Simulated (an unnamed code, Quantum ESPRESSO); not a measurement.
## Quantum ESPRESSO and the unnamed code on the carriers of Sr2SeO (invented, started as alpha-NaFeO2)

Wanted: the same band-edge quantities of Sr2SeO (invented, started as alpha-NaFeO2) from two programs at one cell.

Program: Quantum ESPRESSO 7.5 and the unnamed code. Level of theory: DFT PBEsol, scalar-relativistic, plane waves, GBRV ultrasoft pseudopotentials, in the first sound run; inputs show where later runs differ. Results are calculated unless marked as measured.

### Step 1. The starting structure

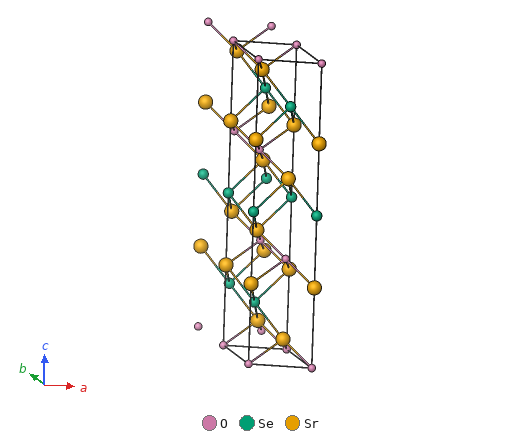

Start, viewed slightly off an axis; oxygen pink, selenium teal, strontium orange. 1×2×1 cells are drawn. This picture shows the conventional cell, with its axes. Bonds to atoms that aren't drawn are left out. Some periodic images of atoms are drawn too.

### Step 2. Ground state, Quantum ESPRESSO

The self-consistent density of the unstrained cell, on which its band runs build.

Input file scf.in:

```
 &control
    calculation='scf',
    prefix='x',
    outdir='./tmp',
    pseudo_dir='./pseudo',
    tprnfor=.true.,
    tstress=.true.,
 /
 &system
    ibrav=0,
    nat=4,
    ntyp=3,
    ecutwfc=45.0,
    ecutrho=270.0,
    occupations='fixed',
    nbnd=18,
 /
 &electrons
    conv_thr=1.0d-12,
    mixing_beta=0.7,
    electron_maxstep=100,
 /
ATOMIC_SPECIES
 O      15.9990  O.upf
 Se     78.9710  Se.upf
 Sr     87.6200  Sr.upf
CELL_PARAMETERS angstrom
     1.982431184    1.144557177    6.643391645
    -1.982431184    1.144557177    6.643391645
     0.000000000   -2.289114355    6.643391645
ATOMIC_POSITIONS crystal
 O      0.000000000   0.000000000   0.000000000
 Se     0.500000000   0.500000000   0.500000000
 Sr     0.263458745   0.263458745   0.263458745
 Sr     0.736541255   0.736541255   0.736541255
K_POINTS automatic
 9 9 9 0 0 0
```

The run is started by

```console
> OMP_NUM_THREADS=1 mpirun -n 4 pw.x -nk 4 -in scf.in > scf.out
```

The log of the run:

```text
Program PWSCF v.7.5

     This program is part of the open-source Quantum ESPRESSO suite
     for quantum simulation of materials; please cite
         "P. Giannozzi et al., J. Phys.:Condens. Matter 21 395502 (2009);
         "P. Giannozzi et al., J. Phys.:Condens. Matter 29 465901 (2017);
         "P. Giannozzi et al., J. Chem. Phys. 152 154105 (2020);
     in publications or presentations arising from this work. More details at

     Message from routine setup:
     using ibrav=0 with symmetry is DISCOURAGED, use correct ibrav instead

     G-vector sticks info
     --------------------
     sticks:   dense  smooth     PW     G-vecs:    dense   smooth      PW
     Sum        2057    1357    431                45689    24773    4447

     Using Slab Decomposition

     bravais-lattice index     =            0
     lattice parameter (alat)  =      13.2786  a.u.
     unit-cell volume          =     610.3421 (a.u.)^3
     number of atoms/cell      =            4
     number of atomic types    =            3
     number of electrons       =        32.00
     number of Kohn-Sham states=           18
     kinetic-energy cutoff     =      45.0000  Ry
     charge density cutoff     =     270.0000  Ry
     scf convergence threshold =      1.0E-12
     mixing beta               =       0.7000
     number of iterations used =            8  plain     mixing
     Exchange-correlation= SLA  PW   PSX  PSC
                           (   1   4  10   8   0   0   0)

     celldm(1)=  13.278563  celldm(2)=   0.000000  celldm(3)=   0.000000
     celldm(4)=   0.000000  celldm(5)=   0.000000  celldm(6)=   0.000000

     crystal axes: (cart. coord. in units of alat)
               a(1) = (   0.282128   0.162887   0.945448 )
               a(2) = (  -0.282128   0.162887   0.945448 )
               a(3) = (   0.000000  -0.325773   0.945448 )

     reciprocal axes: (cart. coord. in units 2 pi/alat)
               b(1) = (  1.772246  1.023207  0.352567 )
               b(2) = ( -1.772246  1.023207  0.352567 )
               b(3) = (  0.000000 -2.046414  0.352567 )

     PseudoPot. # 1 for O  read from file:
     ./pseudo/O.upf
     Pseudo is Ultrasoft + core correction, Zval =  6.0
     Using radial grid of  737 points,  5 beta functions with:
                l(1) =   0
                l(2) =   0
                l(3) =   1
                l(4) =   1
                l(5) =   2
     Q(r) pseudized with  8 coefficients,  rinner =    0.900   0.900   0.900
                                                       0.900   0.900

     PseudoPot. # 2 for Se read from file:
     ./pseudo/Se.upf
     Pseudo is Ultrasoft + core correction, Zval =  6.0
     Using radial grid of  877 points,  6 beta functions with:
                l(1) =   0
                l(2) =   0
                l(3) =   1
                l(4) =   1
                l(5) =   2
                l(6) =   2
     Q(r) pseudized with  8 coefficients,  rinner =    1.300   1.300   1.300
                                                       1.300   1.300

     PseudoPot. # 3 for Sr read from file:
     ./pseudo/Sr.upf
     Pseudo is Ultrasoft + core correction, Zval = 10.0
     Using radial grid of  883 points,  6 beta functions with:
                l(1) =   0
                l(2) =   0
                l(3) =   1
                l(4) =   1
                l(5) =   2
                l(6) =   2
     Q(r) pseudized with  6 coefficients,  rinner =    1.400   1.400   1.400
                                                       1.400   1.400

     atomic species   valence    mass     pseudopotential
     O                 6.00    15.99900     O ( 1.00)
     Se                6.00    78.97100     Se( 1.00)
     Sr               10.00    87.62000     Sr( 1.00)

     12 Sym. Ops., with inversion, found

   Cartesian axes

     site n.     atom                  positions (alat units)
         1        O      tau(   1) = (   0.0000000   0.0000000   0.0000000  )
         2        Se     tau(   2) = (   0.0000000  -0.0000000   1.4181720  )
         3        Sr     tau(   3) = (   0.0000000  -0.0000000   0.7472596  )
         4        Sr     tau(   4) = (   0.0000000  -0.0000000   2.0890843  )

     number of k points=    85
                       cart. coord. in units 2pi/alat
        k(    1) = (   0.0000000   0.0000000   0.0000000), wk =   0.0027435
        k(    2) = (   0.0000000  -0.2273793   0.0391741), wk =   0.0164609
        k(    3) = (   0.0000000  -0.4547586   0.0783481), wk =   0.0164609
        k(    4) = (   0.0000000  -0.6821380   0.1175222), wk =   0.0164609
        k(    5) = (   0.0000000  -0.9095173   0.1566962), wk =   0.0164609
        k(    6) = (  -0.1969163  -0.1136897   0.0783481), wk =   0.0164609
        k(    7) = (  -0.1969163  -0.3410690   0.1175222), wk =   0.0329218
        k(    8) = (  -0.1969163  -0.5684483   0.1566962), wk =   0.0329218
        k(    9) = (  -0.1969163  -0.7958276   0.1958703), wk =   0.0329218
        k(   10) = (  -0.1969163   1.0232069  -0.1175222), wk =   0.0329218
        k(   11) = (  -0.1969163   0.7958276  -0.0783481), wk =   0.0329218
        k(   12) = (  -0.1969163   0.5684483  -0.0391741), wk =   0.0329218
        k(   13) = (  -0.1969163   0.3410690   0.0000000), wk =   0.0164609
        k(   14) = (  -0.3938325  -0.2273793   0.1566962), wk =   0.0164609
        k(   15) = (  -0.3938325  -0.4547586   0.1958703), wk =   0.0329218
        k(   16) = (  -0.3938325  -0.6821380   0.2350444), wk =   0.0329218
[...]
k(   78) = (   0.0000000   1.5916552   0.0783481), wk =   0.0164609
        k(   79) = (   0.0000000   1.3642759   0.1175222), wk =   0.0164609
        k(   80) = (  -0.1969163  -0.1136897   0.4309147), wk =   0.0164609
        k(   81) = (  -0.1969163   1.7053449   0.1175222), wk =   0.0329218
        k(   82) = (  -0.1969163   1.4779656   0.1566962), wk =   0.0329218
        k(   83) = (   1.3784139   0.7958276  -0.1958703), wk =   0.0164609
        k(   84) = (   0.0000000   0.0000000   0.4700887), wk =   0.0054870
        k(   85) = (   0.0000000   1.8190346   0.1566962), wk =   0.0164609

     Dense  grid:    45689 G-vectors     FFT dimensions: (  72,  72,  72)

     Smooth grid:    24773 G-vectors     FFT dimensions: (  60,  60,  60)

     Check: negative core charge=   -0.000001

     Initial potential from superposition of free atoms

     starting charge      31.9384, renormalised to      32.0000

     negative rho (up, down):  1.270E-01 0.000E+00
     Starting wfcs are   34 randomized atomic wfcs

     per-process dynamical memory:    84.1 Mb

     Self-consistent Calculation

[...]
k =-0.5907 1.2506-0.0392 (  3118 PWs)   bands (ev):

[...]
k =-0.5907 1.0232 0.0000 (  3124 PWs)   bands (ev):

[...]
k =-0.7877-0.4548 0.3134 (  3113 PWs)   bands (ev):

[...]
k =-0.7877 1.3643 0.0000 (  3124 PWs)   bands (ev):

[...]
k = 0.0000 0.0000 0.1175 (  3045 PWs)   bands (ev):

[...]
k = 0.0000-0.2274 0.1567 (  3087 PWs)   bands (ev):

[...]
k = 0.0000-0.4548 0.1959 (  3090 PWs)   bands (ev):

[...]
k = 0.0000-0.6821 0.2350 (  3107 PWs)   bands (ev):

[...]
k = 0.0000 1.1369-0.0783 (  3118 PWs)   bands (ev):

[...]
k = 0.0000 0.9095-0.0392 (  3112 PWs)   bands (ev):

[...]
k = 0.0000 0.6821 0.0000 (  3103 PWs)   bands (ev):

[...]
k = 0.0000 0.4548 0.0392 (  3100 PWs)   bands (ev):

[...]
k =-0.1969-0.1137 0.1959 (  3089 PWs)   bands (ev):

[...]
k =-0.1969-0.3411 0.2350 (  3105 PWs)   bands (ev):

[...]
k =-0.1969-0.5684 0.2742 (  3114 PWs)   bands (ev):

[...]
k =-0.1969 1.2506-0.0392 (  3111 PWs)   bands (ev):

[...]
k =-0.1969 1.0232 0.0000 (  3118 PWs)   bands (ev):

[...]
k =-0.1969 0.7958 0.0392 (  3119 PWs)   bands (ev):

[...]
k =-0.1969 0.5684 0.0783 (  3107 PWs)   bands (ev):

[...]
k =-0.3938-0.2274 0.2742 (  3116 PWs)   bands (ev):

[...]
k =-0.3938-0.4548 0.3134 (  3114 PWs)   bands (ev):

[...]
k =-0.3938 1.3643 0.0000 (  3115 PWs)   bands (ev):

[...]
k =-0.3938 1.1369 0.0392 (  3121 PWs)   bands (ev):

[...]
k =-0.3938 0.9095 0.0783 (  3120 PWs)   bands (ev):

[...]
k =-0.3938 0.6821 0.1175 (  3124 PWs)   bands (ev):

[...]
k =-0.5907-0.3411 0.3526 (  3118 PWs)   bands (ev):

[...]
k =-0.5907 1.4780 0.0392 (  3127 PWs)   bands (ev):

[...]
k =-0.5907 1.2506 0.0783 (  3118 PWs)   bands (ev):

[...]
k =-0.5907 1.0232 0.1175 (  3121 PWs)   bands (ev):

[...]
k =-0.5907 0.7958 0.1567 (  3122 PWs)   bands (ev):

[...]
k = 0.9846 0.5684-0.2742 (  3115 PWs)   bands (ev):

[...]
k = 0.9846 0.3411-0.2350 (  3121 PWs)   bands (ev):

[...]
k = 0.9846 0.1137-0.1959 (  3119 PWs)   bands (ev):

[...]
k = 0.7877 0.4548-0.1959 (  3125 PWs)   bands (ev):

[...]
k = 0.7877 0.2274-0.1567 (  3112 PWs)   bands (ev):

[...]
k = 0.5907 0.3411-0.1175 (  3109 PWs)   bands (ev):

[...]
k = 0.0000 0.0000 0.2350 (  3060 PWs)   bands (ev):

[...]
k = 0.0000-0.2274 0.2742 (  3075 PWs)   bands (ev):

[...]
k = 0.0000-0.4548 0.3134 (  3098 PWs)   bands (ev):

[...]
k = 0.0000 1.3643 0.0000 (  3107 PWs)   bands (ev):

[...]
k = 0.0000 1.1369 0.0392 (  3104 PWs)   bands (ev):

[...]
k = 0.0000 0.9095 0.0783 (  3115 PWs)   bands (ev):

[...]
k =-0.1969-0.1137 0.3134 (  3091 PWs)   bands (ev):

[...]
k =-0.1969-0.3411 0.3526 (  3103 PWs)   bands (ev):

[...]
k =-0.1969 1.4780 0.0392 (  3113 PWs)   bands (ev):

[...]
k =-0.1969 1.2506 0.0783 (  3111 PWs)   bands (ev):

[...]
k =-0.1969 1.0232 0.1175 (  3118 PWs)   bands (ev):

[...]
k =-0.3938-0.2274 0.3917 (  3116 PWs)   bands (ev):

[...]
k =-0.3938 1.5917 0.0783 (  3110 PWs)   bands (ev):

[...]
k =-0.3938 1.3643 0.1175 (  3107 PWs)   bands (ev):

[...]
k =-0.3938 1.1369 0.1567 (  3116 PWs)   bands (ev):

[...]
k = 1.1815 0.6821-0.2350 (  3117 PWs)   bands (ev):

[...]
k = 1.1815 0.4548-0.1959 (  3113 PWs)   bands (ev):

[...]
k = 0.9846 0.5684-0.1567 (  3108 PWs)   bands (ev):

[...]
k = 0.0000 0.0000 0.3526 (  3069 PWs)   bands (ev):

[...]
k = 0.0000-0.2274 0.3917 (  3083 PWs)   bands (ev):

[...]
k = 0.0000 1.5917 0.0783 (  3097 PWs)   bands (ev):

[...]
10.2771  11.3862

          k = 0.0000 1.3643 0.1175 (  3116 PWs)   bands (ev):

[...]
9.8010  11.8017

          k =-0.1969-0.1137 0.4309 (  3092 PWs)   bands (ev):

[...]
10.7652  11.7113

          k =-0.1969 1.7053 0.1175 (  3105 PWs)   bands (ev):

[...]
10.6157  11.4935

          k =-0.1969 1.4780 0.1567 (  3113 PWs)   bands (ev):

   -26.1535 -26.1115  -9.3640  -8.5404  -8.3070  -8.1715  -8.1142  -8.0928
    -7.2715  -3.4123   4.8825   5.3594   5.6338   6.1919   6.4161   6.9586
    10.2666  11.5123

          k = 1.3784 0.7958-0.1959 (  3096 PWs)   bands (ev):

   -26.1653 -26.1141  -9.3365  -8.4854  -8.2112  -8.1924  -8.1163  -8.0570
    -7.2956  -3.4702   4.8667   5.3837   5.6201   6.2798   6.4796   7.2656
    10.3103  11.6829

          k = 0.0000 0.0000 0.4701 (  3095 PWs)   bands (ev):

   -26.1854 -26.1203  -9.3132  -8.3260  -8.1232  -8.1232  -8.0494  -8.0494
    -7.4053  -3.5758   5.0960   5.4739   5.5998   5.5998   7.4380   7.4380
    10.8626  11.7988

          k = 0.0000 1.8190 0.1567 (  3088 PWs)   bands (ev):

   -26.1797 -26.1186  -9.3127  -8.3707  -8.1499  -8.1442  -8.0952  -8.0502
    -7.3534  -3.5448   4.9919   5.3557   5.6061   5.9525   7.1025   7.3906
    10.7739  11.6337

     highest occupied, lowest unoccupied level (ev):     7.6591    9.4738

!    total energy              =    -216.17571897 Ry
     estimated scf accuracy    <          3.5E-13 Ry

     The total energy is the sum of the following terms:
     one-electron contribution =     -36.98438810 Ry
     hartree contribution      =      32.76132969 Ry
     xc contribution           =     -73.16340834 Ry
     ewald contribution        =    -138.78925223 Ry

     convergence has been achieved in  16 iterations

     negative rho (up, down):  1.318E-01 0.000E+00

     Forces acting on atoms (cartesian axes, Ry/au):

     atom    1 type  1   force =     0.00000000   -0.00000000   -0.00000000
     atom    2 type  2   force =    -0.00000000   -0.00000000   -0.00000000
     atom    3 type  3   force =    -0.00000000   -0.00000000   -0.00000143
     atom    4 type  3   force =     0.00000000    0.00000000    0.00000143

     Total force =     0.000002     Total SCF correction =     0.000001
     SCF correction compared to forces is large: reduce conv_thr to get better values

     Computing stress (Cartesian axis) and pressure

     negative rho (up, down):  1.318E-01 0.000E+00
          total   stress  (Ry/bohr**3)                   (kbar)     P=        0.06
   0.00000051  -0.00000000  -0.00000000            0.07       -0.00       -0.00
  -0.00000000   0.00000051   0.00000000           -0.00        0.07        0.00
   0.00000000   0.00000000   0.00000028            0.00        0.00        0.04

     Writing all to output data dir ./tmp/x.save/ :
     XML data file, charge density, pseudopotentials, collected wavefunctions

   JOB DONE.
```

The job ended after 77 s (4 MPI ranks of Arm Neoverse V2, shared host; peak memory 0.15 GiB).

Numbers from this step:

| Property | Result |
| --- | --- |
| free energy | -2941.2205 eV |
| energy per atom | -735.3051 eV |
| volume per atom | 22.61 Å³ |
| pressure | 0.006000 GPa |
| gap on the ground-state mesh | 1.815 eV |

At this level the gap is 1.81 eV on the k-mesh of the self-consistent run, which can miss the band edges.

(Part 1 of 4 ends here.)

[Launcher and loader lines and one remark on files are left out of these logs.]

[Logs are printed without paths, hosts, clocks, repeated set-up lines and the standing remarks that a program may print on its own settings, such as how far it seeks lower states.]

[Hosts, paths, dates, database ids (printed as entryN), source tags and the programs' standing remarks are cut or masked in the printed files.]
